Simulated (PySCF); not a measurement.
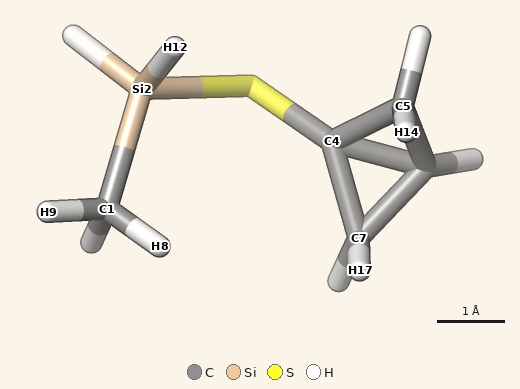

Fig. 1: The structure as given in the input (stick view, seen on its broad side; atoms are numbered from 1 in the order of the input). Bond lengths as drawn: C–C 1.49 to 1.50 Å, C–H 1.07 to 1.09 Å, C–S 1.76 Å, C–Si 1.90 Å, H–Si 1.46 Å and S–Si 2.16 Å.

# C₅H₁₀SSi: excited-state calculation

The run: excited-state calculation of C₅H₁₀SSi. Method and program: TDDFT PBE0/def2-SVPD, vertical, gas phase, core orbitals frozen in the response (PySCF 2.14.0).

The geometry comes from this level: GFN2-xTB.

### The input
```
{"job": {"kind": "uv", "xc": "PBE0", "basis": "def2-SVPD", "nstates": 6, "ntriplets": 2}, "charge": 0, "multiplicity": 1}
C      2.346877    -0.790691     0.628978
Si     1.780317     1.016800     0.693377
S     -0.272411     1.108224     1.364657
C     -1.024721     0.279430     0.004548
C     -1.638826     0.810101    -1.256205
C     -2.426184    -0.074861    -0.340698
C     -1.398415    -1.156215    -0.212153
H      1.801006    -1.350131    -0.126809
H      3.404462    -0.860714     0.393285
H      2.183995    -1.285810     1.583301
H      2.484550     1.804072     1.695403
H      1.813650     1.627339    -0.633594
H     -1.893205     1.861996    -1.280848
H     -1.299988     0.416888    -2.209896
H     -3.371302     0.062124     0.136387
H     -1.450738    -1.797293     0.658596
H     -1.046065    -1.659228    -1.108239
```

The first line tells a small driver script what to run in PySCF; the rest is the geometry in Å.

Hardware: 1 CPU thread, shared host.

Launch command:
```bash
OMP_NUM_THREADS=1 python <driver script> task.json out
```

### What the program printed
```
coarse grid: 14880 points
cycle   1  E = -883.2096021662  dE =  8.962e-01  |g| = 3.740e-01  |ddm| = 6.653e+00
cycle   2  E = -883.2059426661  dE =  3.660e-03  |g| = 4.018e-01  |ddm| = 1.211e+00
cycle   3  E = -883.2493553896  dE = -4.341e-02  |g| = 3.595e-02  |ddm| = 6.213e-01
cycle   4  E = -883.2496126022  dE = -2.572e-04  |g| = 2.294e-02  |ddm| = 1.584e-01
cycle   5  E = -883.2497667518  dE = -1.541e-04  |g| = 3.550e-03  |ddm| = 6.116e-02
cycle   6  E = -883.2497699767  dE = -3.225e-06  |g| = 1.177e-03  |ddm| = 1.126e-02
final grid: 133432 points
cycle   7  E = -883.3497666706  dE = -3.558e-05  |g| = 9.357e-03  |ddm| = 1.543e-01
cycle   8  E = -883.3497502683  dE =  1.640e-05  |g| = 1.210e-02  |ddm| = 3.533e-02
cycle   9  E = -883.3497899766  dE = -3.971e-05  |g| = 7.023e-04  |ddm| = 2.094e-02
cycle  10  E = -883.3497901030  dE = -1.264e-07  |g| = 2.786e-04  |ddm| = 2.779e-03
cycle  11  E = -883.3497901215  dE = -1.852e-08  |g| = 7.901e-05  |ddm| = 8.319e-04
cycle  12  E = -883.3497901232  dE = -1.661e-09  |g| = 2.090e-05  |ddm| = 3.047e-04
cycle  13  E = -883.3497901233  dE = -1.069e-10  |g| = 6.711e-06  |ddm| = 5.205e-05
```

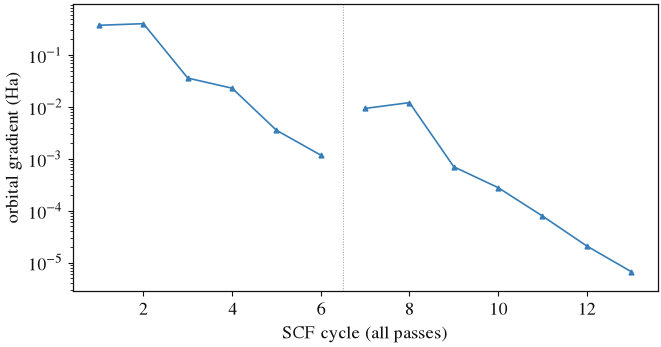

Fig. 2: Convergence of the self-consistent field: orbital gradient against the SCF cycle. The dotted line marks the change from a coarse to the final integration grid. The first 6 cycles use a coarse grid, the final grid takes over at cycle 7, and the field converges after 13 cycles in all.

```
converged SCF energy = -883.3497901233

Static polarisability (au): isotropic 103.559, principal 90.718 98.440 121.519

Singlet excitations
state   eV       nm        f      main configurations
  1   5.8476    212.0   0.00789   H->L 0.50, H->L+2 0.44
  2   6.0763    204.0   0.00998   H->L+1 0.47, H->L+2 0.29, H->L 0.21
  3   6.2842    197.3   0.01733   H->L+1 0.42, H->L 0.20, H->L+2 0.17
  4   6.4222    193.1   0.04800   H-1->L+2 0.52, H-1->L 0.28
  5   6.5262    190.0   0.05918   H-1->L+1 0.81, H-1->L 0.10
  6   6.6161    187.4   0.04157   H-1->L 0.49, H-1->L+2 0.31, H-1->L+1 0.17

Triplet excitations (Tamm-Dancoff, eV): 5.4439 5.6834
```

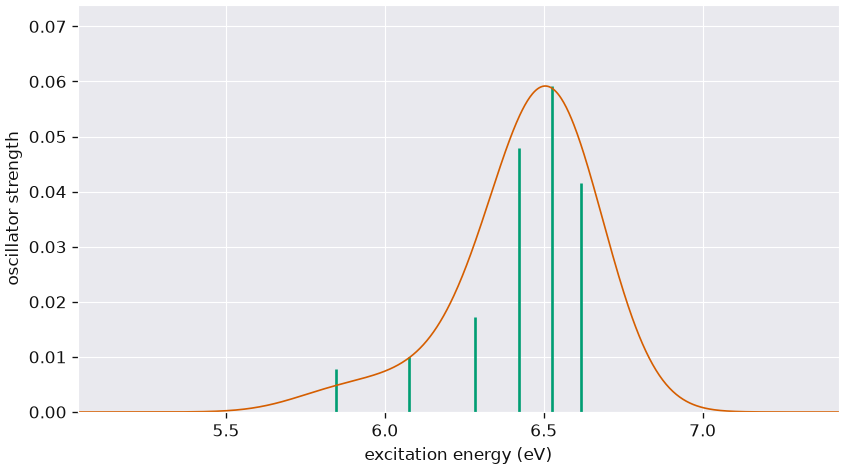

Fig. 3: Computed excitations as sticks (degenerate states added up, dark ones marked on the axis), with a Gaussian envelope of 0.35 eV full width at half maximum, scaled to the tallest. Of the 6 states the lowest lies at 5.85 eV (f = 0.008); the strongest line is at 6.53 eV, or 190 nm (f = 0.059).

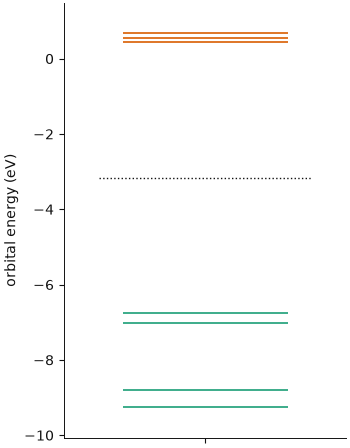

Fig. 4: Orbital energies near the frontier; the dotted line parts filled from empty levels, and levels within 0.02 eV of each other stand side by side. Highest filled −6.76 eV, lowest empty 0.43 eV, 7.19 eV apart.

### Results in brief

```tsv
quantity	value
outcome	converged
total energy	−883.349790 hartree
HOMO	−6.76 eV
LUMO	0.43 eV
dipole moment	1.41 D
mean polarisability	103.56 a.u.
lowest singlet excitation	5.85 eV
wall time	46 s
peak memory	0.89 GiB
```

Hardware: one thread of Arm Neoverse V1. The machine was shared with other jobs.
